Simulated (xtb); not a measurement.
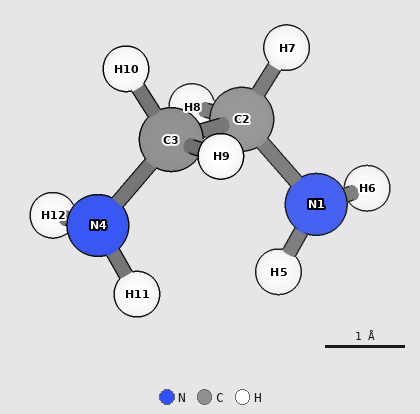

Figure 1. The starting structure (ball-and-stick view, seen at a tilt; atoms are numbered from 1 in the order of the input). Bond lengths as drawn: C–C 1.54 Å, C–H 1.09 to 1.11 Å, C–N 1.45 Å and H–N 1.01 to 1.02 Å.

**C₂H₈N₂: geometry relaxation (part 1 of 2)**

System: C₂H₈N₂, SMILES NCCN.
Method: GFN2-xTB (xtb 6.7.1 later snapshot).

The geometry comes from this level: GFN2-xTB.

## Input file (input.xyz)
```
12
C2H8N2
N     -0.73345000     1.20595000    -0.68224000
C     -0.33685000     0.57911000     0.56914000
C      0.89711000    -0.31355000     0.35405000
N      0.67084000    -1.51035000    -0.43375000
H     -1.05946000     0.50703000    -1.34359000
H     -1.49307000     1.85947000    -0.52968000
H     -0.07541000     1.37604000     1.26966000
H     -1.14089000    -0.02601000     1.02764000
H      1.66855000     0.27288000    -0.14788000
H      1.27549000    -0.62784000     1.33079000
H      0.40954000    -1.26217000    -1.38173000
H     -0.08240000    -2.06056000    -0.03241000
```

Run on 1 thread of Arm Neoverse V2, 128 GiB of memory available, shared host.

Launched with:
```bash
xtb input.xyz --chrg 0 --ohess --gfn 2 > out.txt
```

## The program's output
```
* xtb version 6.7.1
   ID    Z sym.   atoms
    1    7 N      1, 4
    2    6 C      2, 3
    3    1 H      5-12

           -------------------------------------------------
          |                Calculation Setup                |
           -------------------------------------------------

          program call               : xtb input.xyz --chrg 0 --ohess --gfn 2
          coordinate file            : input.xyz
          omp threads                :                     1

           -------------------------------------------------
          |                 G F N 2 - x T B                 |
           -------------------------------------------------

      * Hamiltonian:
        H0-scaling (s, p, d)           1.850000    2.230000    2.230000
        zeta-weighting                 0.500000
      * Dispersion:
        s8                             2.700000
        a1                             0.520000
        a2                             5.000000
        s9                             5.000000
      * Repulsion:
        kExp                           1.500000    1.000000
        rExp                           1.000000
      * Coulomb:
        alpha                          2.000000
        third order                    shell-resolved
        anisotropic                    true
        a3                             3.000000
        a5                             4.000000
        cn-shift                       1.200000
        cn-exp                         4.000000
        max-rad                        5.000000

          ...................................................
          :                      SETUP                      :
          :.................................................:
          :  # basis functions                  24          :
          :  # atomic orbitals                  24          :
          :  # shells                           16          :
          :  # electrons                        26          :
          :  max. iterations                   250          :
          :  Hamiltonian                  GFN2-xTB          :
          :  restarted?                      false          :
          :  GBSA solvation                  false          :
          :  PC potential                    false          :
          :  electronic temp.          300.0000000     K    :
          :  accuracy                    1.0000000          :
          :  -> integral cutoff          0.2500000E+02      :
          :  -> integral neglect         0.1000000E-07      :
          :  -> SCF convergence          0.1000000E-05 Eh   :
          :  -> wf. convergence          0.1000000E-03 e    :
          :  Broyden damping             0.4000000          :
          :  net charge                          0          :
          :  unpaired electrons                  0          :
          ...................................................

 iter      E             dE          RMSdq      gap      omega  full diag
   1    -14.3196290 -0.143196E+02  0.313E+00   10.54       0.0  T
   2    -14.3411706 -0.215416E-01  0.165E+00   10.80       1.0  T
   3    -14.3422318 -0.106117E-02  0.663E-01   10.78       1.0  T
   4    -14.3423257 -0.939441E-04  0.805E-02   10.70       1.0  T
   5    -14.3423298 -0.409420E-05  0.389E-02   10.70       1.0  T
   6    -14.3423303 -0.535645E-06  0.383E-03   10.70       7.5  T
   7    -14.3423304 -0.150638E-07  0.132E-03   10.70      21.9  T
   8    -14.3423304 -0.250059E-08  0.329E-04   10.70      87.7  T
   9    -14.3423304 -0.159753E-09  0.139E-04   10.70     207.9  T

   *** convergence criteria satisfied after 9 iterations ***

         #    Occupation            Energy/Eh            Energy/eV
      -------------------------------------------------------------
         1        2.0000           -0.6371852             -17.3387
       ...           ...                  ...                  ...
         7        2.0000           -0.5045997             -13.7309
         8        2.0000           -0.5026951             -13.6790
         9        2.0000           -0.4675016             -12.7214
        10        2.0000           -0.4543434             -12.3633
        11        2.0000           -0.4389435             -11.9443
        12        2.0000           -0.3742474             -10.1838
        13        2.0000           -0.3621625              -9.8549 (HOMO)
        14                          0.0310649               0.8453 (LUMO)
        15                          0.0723612               1.9690
        16                          0.1037992               2.8245
        17                          0.1161780               3.1614
        18                          0.1317953               3.5863
       ...                                ...                  ...
        24                          0.2882308               7.8432
      -------------------------------------------------------------
                  HL-Gap            0.3932274 Eh           10.7003 eV
             Fermi-level           -0.1655488 Eh           -4.5048 eV

 SCC (total)                   0 d,  0 h,  0 min,  0.003 sec
 SCC setup                      ...        0 min,  0.000 sec (  1.932%)
 Dispersion                     ...        0 min,  0.000 sec (  1.473%)
 classical contributions        ...        0 min,  0.000 sec (  0.239%)
 integral evaluation            ...        0 min,  0.000 sec ( 12.582%)
 iterations                     ...        0 min,  0.002 sec ( 53.762%)
 molecular gradient             ...        0 min,  0.001 sec ( 27.144%)
 printout                       ...        0 min,  0.000 sec (  2.585%)

         :::::::::::::::::::::::::::::::::::::::::::::::::::::
         ::                     SUMMARY                     ::
         :::::::::::::::::::::::::::::::::::::::::::::::::::::
         :: total energy             -14.170279766895 Eh    ::
         :: gradient norm              0.000758885260 Eh/a0 ::
         :: HOMO-LUMO gap             10.700262917205 eV    ::
         ::.................................................::
         :: SCC energy               -14.342326709146 Eh    ::
         :: -> isotropic ES            0.021967770968 Eh    ::
         :: -> anisotropic ES          0.005674927386 Eh    ::
         :: -> anisotropic XC          0.013970068959 Eh    ::
         :: -> dispersion             -0.005192455577 Eh    ::
         :: repulsion energy           0.172046942251 Eh    ::
         :: add. restraining           0.000000000000 Eh    ::
         :: total charge               0.000000000000 e     ::
         :::::::::::::::::::::::::::::::::::::::::::::::::::::

      -----------------------------------------------------------
     |                   =====================                   |
     |                        A N C O P T                        |
     |                   =====================                   |
     |               Approximate Normal Coordinate               |
     |                Rational Function Optimizer                |
      -----------------------------------------------------------

          ...................................................
          :                      SETUP                      :
          :.................................................:
          :   optimization level            normal          :
          :   max. optcycles                   200          :
          :   ANC micro-cycles                  20          :
          :   degrees of freedom                30          :
          :.................................................:
          :   RF solver                   davidson          :
          :   write xtbopt.log                true          :
          :   linear?                        false          :
          :   energy convergence         0.5000000E-05 Eh   :
          :   grad. convergence          0.1000000E-02 Eh/α :
          :   maximum RF displ.          1.0000000          :
          :   Hlow (freq-cutoff)         0.1000000E-01      :
          :   Hmax (freq-cutoff)         5.0000000          :
          :   S6 in model hess.         20.0000000          :
          ...................................................

generating ANC from exact Hessian ...
Using Lindh-Hessian (1995)
 Shifting diagonal of input Hessian by    4.3685060340034722E-003
 Lowest  eigenvalues of input Hessian
    0.000000    0.000000    0.000000    0.000000    0.000000    0.000000
    0.010000    0.013740    0.019915    0.026690    0.029712    0.056922
    0.059360    0.063637    0.070083    0.078769    0.084893    0.096512
 Highest eigenvalues
    1.124362    1.171138    1.344033    1.361883    1.446696    1.468017

........................................................................
.............................. CYCLE    1 ..............................
........................................................................

 iter      E             dE          RMSdq      gap      omega  full diag
   1    -14.3423304 -0.143423E+02  0.261E-05   10.70       0.0  T
   2    -14.3423304 -0.579092E-12  0.145E-05   10.70    1995.3  T
   3    -14.3423304 -0.301981E-13  0.424E-06   10.70    6813.9  T
     SCC iter.                  ...        0 min,  0.001 sec
     gradient                   ...        0 min,  0.001 sec
 * total energy  :   -14.1702798 Eh     change       -0.1943512E-10 Eh
   gradient norm :     0.0007590 Eh/α   predicted     0.0000000E+00 (-100.00%)
   displ. norm   :     0.0070843 α      lambda       -0.1126881E-05
   maximum displ.:     0.0054768 α      in ANC's #1, #5, #2, ...

   *** GEOMETRY OPTIMIZATION CONVERGED AFTER 1 ITERATIONS ***

------------------------------------------------------------------------
 total energy gain   :        -0.0000000 Eh       -0.0000 kcal/mol
 total RMSD          :         0.0000000 a0        0.0000 Å
 total power (kW/mol):        -0.0000001 (step)   -0.0000 (real)
------------------------------------------------------------------------

 ANCopt (total)                0 d,  0 h,  0 min,  0.004 sec
 optimizer setup                ...        0 min,  0.000 sec (  1.276%)
 model hessian                  ...        0 min,  0.001 sec ( 34.707%)
 ANC generation                 ...        0 min,  0.000 sec (  5.650%)
 coordinate transformation      ...        0 min,  0.000 sec (  0.342%)
 single point calculation       ...        0 min,  0.002 sec ( 51.827%)
 optimization log               ...        0 min,  0.000 sec (  1.647%)
 hessian update                 ...        0 min,  0.000 sec (  0.020%)
 rational function              ...        0 min,  0.000 sec (  3.188%)

================
 final structure:
================
12
 xtb: 6.7.1
N           -0.73345000000000        1.20595000000000       -0.68224000000000
C           -0.33685000000000        0.57911000000000        0.56914000000000
C            0.89711000000000       -0.31355000000000        0.35405000000000
N            0.67084000000000       -1.51035000000000       -0.43375000000000
H           -1.05946000000000        0.50703000000000       -1.34359000000000
H           -1.49307000000000        1.85947000000000       -0.52968000000000
H           -0.07541000000000        1.37604000000000        1.26966000000000
H           -1.14089000000000       -0.02601000000000        1.02764000000000
H            1.66855000000000        0.27288000000000       -0.14788000000000
H            1.27549000000000       -0.62784000000000        1.33079000000000
H            0.40954000000000       -1.26217000000000       -1.38173000000000
H           -0.08240000000000       -2.06056000000000       -0.03241000000000

 Bond Distances (Angstroems)
 ---------------------------
N1-C2=1.4547         N1-H5=1.0160         N1-H6=1.0136         C2-N1=1.4547         C2-C3=1.5381         C2-H7=1.0928
C2-H8=1.1058         C3-C2=1.5381         C3-N4=1.4506         C3-H9=1.0913         C3-H10=1.0936        N4-C3=1.4506
N4-H11=1.0142        N4-H12=1.0155        H5-N1=1.0160         H6-N1=1.0136         H7-C2=1.0928         H8-C2=1.1058
H9-C3=1.0913         H10-C3=1.0936        H11-N4=1.0142        H12-N4=1.0155
 C  H  Rav=1.0959 sigma=0.0058  Rmin=1.0913  Rmax=1.1058     4
 C  C  Rav=1.5381 sigma=0.0000  Rmin=1.5381  Rmax=1.5381     1
 N  H  Rav=1.0148 sigma=0.0009  Rmin=1.0136  Rmax=1.0160     4
 N  C  Rav=1.4526 sigma=0.0021  Rmin=1.4506  Rmax=1.4547     2

 selected bond angles (degree)
 --------------------
H5-N1-C2=110.55                H6-N1-C2=110.65                H6-N1-H5=107.52                C3-C2-N1=110.40
H7-C2-N1=107.60                H7-C2-C3=108.72                H8-C2-N1=113.22                H8-C2-C3=108.89
H8-C2-H7=107.89                N4-C3-C2=115.44                H9-C3-C2=108.64                H9-C3-N4=107.69
H10-C3-C2=108.63               H10-C3-N4=107.57               H10-C3-H9=108.70               H11-N4-C3=110.24
H12-N4-C3=110.37               H12-N4-H11=108.11

 selected dihedral angles (degree)
 ---------------------------------
C3-C2-N1-H5= 66.13            C3-C2-N1-H6=185.13            H7-C2-N1-H5=184.63            H7-C2-N1-H6=303.64
H8-C2-N1-H5=303.76            H8-C2-N1-H6= 62.77            N4-C3-C2-N1=291.04            N4-C3-C2-H7=173.23
N4-C3-C2-H8= 55.92            H9-C3-C2-N1= 52.08            H9-C3-C2-H7=294.26            H9-C3-C2-H8=176.95
H10-C3-C2-N1=170.16           H10-C3-C2-H7= 52.35           H10-C3-C2-H8=295.04           H11-N4-C3-C2= 64.36
H11-N4-C3-H9=302.81           H11-N4-C3-H10=185.81          H12-N4-C3-C2=304.99           H12-N4-C3-H9=183.45
H12-N4-C3-H10= 66.44
           -------------------------------------------------
          |                Final Singlepoint                |
           -------------------------------------------------

          ...................................................
          :                      SETUP                      :
          :.................................................:
          :  # basis functions                  24          :
          :  # atomic orbitals                  24          :
          :  # shells                           16          :
          :  # electrons                        26          :
          :  max. iterations                   250          :
          :  Hamiltonian                  GFN2-xTB          :
          :  restarted?                      false          :
          :  GBSA solvation                  false          :
          :  PC potential                    false          :
          :  electronic temp.          300.0000000     K    :
          :  accuracy                    1.0000000          :
          :  -> integral cutoff          0.2500000E+02      :
          :  -> integral neglect         0.1000000E-07      :
          :  -> SCF convergence          0.1000000E-05 Eh   :
          :  -> wf. convergence          0.1000000E-03 e    :
          :  Broyden damping             0.4000000          :
          :  net charge                          0          :
          :  unpaired electrons                  0          :
          ...................................................

 iter      E             dE          RMSdq      gap      omega  full diag
   1    -14.3423304 -0.143423E+02  0.104E-06   10.70       0.0  T
   2    -14.3423304 -0.177636E-14  0.525E-07   10.70   54981.7  T
   3    -14.3423304 -0.266454E-13  0.243E-07   10.70  100000.0  T

   *** convergence criteria satisfied after 3 iterations ***

         #    Occupation            Energy/Eh            Energy/eV
      -------------------------------------------------------------
         1        2.0000           -0.6371850             -17.3387
       ...           ...                  ...                  ...
         7        2.0000           -0.5045998             -13.7309
         8        2.0000           -0.5026948             -13.6790
         9        2.0000           -0.4675017             -12.7214
        10        2.0000           -0.4543435             -12.3633
        11        2.0000           -0.4389433             -11.9443
        12        2.0000           -0.3742477             -10.1838
        13        2.0000           -0.3621628              -9.8550 (HOMO)
        14                          0.0310651               0.8453 (LUMO)
        15                          0.0723614               1.9691
        16                          0.1037994               2.8245
        17                          0.1161782               3.1614
        18                          0.1317959               3.5863
       ...                                ...                  ...
        24                          0.2882310               7.8432
      -------------------------------------------------------------
                  HL-Gap            0.3932279 Eh           10.7003 eV
             Fermi-level           -0.1655488 Eh           -4.5048 eV
```

Run time: the xtb run behind this (12 atoms in its input) took 0.15 s (wall time) on one thread of Arm Neoverse V2. The machine was shared, so the time is rough.
